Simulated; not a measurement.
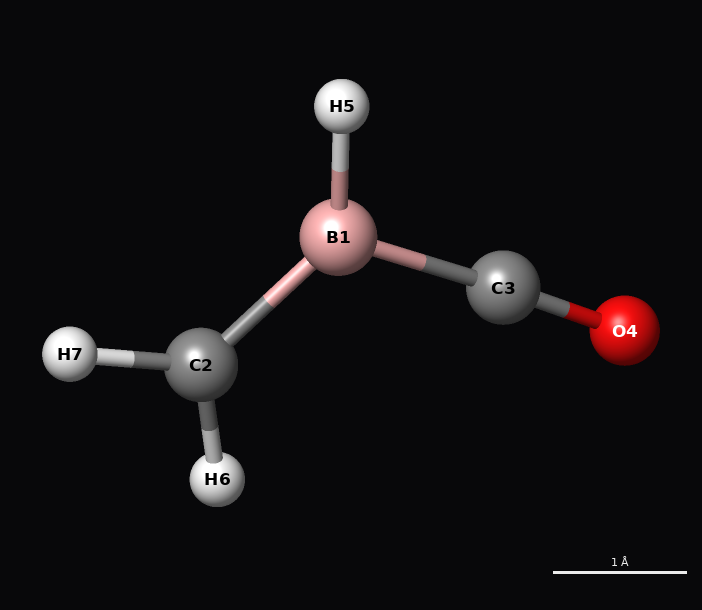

Numbered structure. The geometry was computed by an optimisation with PBE0-D4/def2-TZVP. No frequency run is at hand to confirm it as a minimum.

What is the geometry at C3?

Answer. C3 has 2 neighbours (B1 at 1.50, O4 at 1.13 Å); the arrangement is linear.

How are the neighbours of atom 2 arranged?

Answer. C2 has 3 neighbours (B1 at 1.44, H6 at 1.09, H7 at 1.09 Å); the arrangement is trigonal planar.

Describe the coordination of atom 1.

Answer. B1 has 3 neighbours (C2 at 1.44, C3 at 1.50, H5 at 1.19 Å); the arrangement is trigonal planar.

Cost: the PBE0-D4/def2-TZVP run behind this (7 atoms in its input) took 2.4 min of wall time on 2 threads of Arm Neoverse V2. The host was shared with other jobs. The program was a development build.
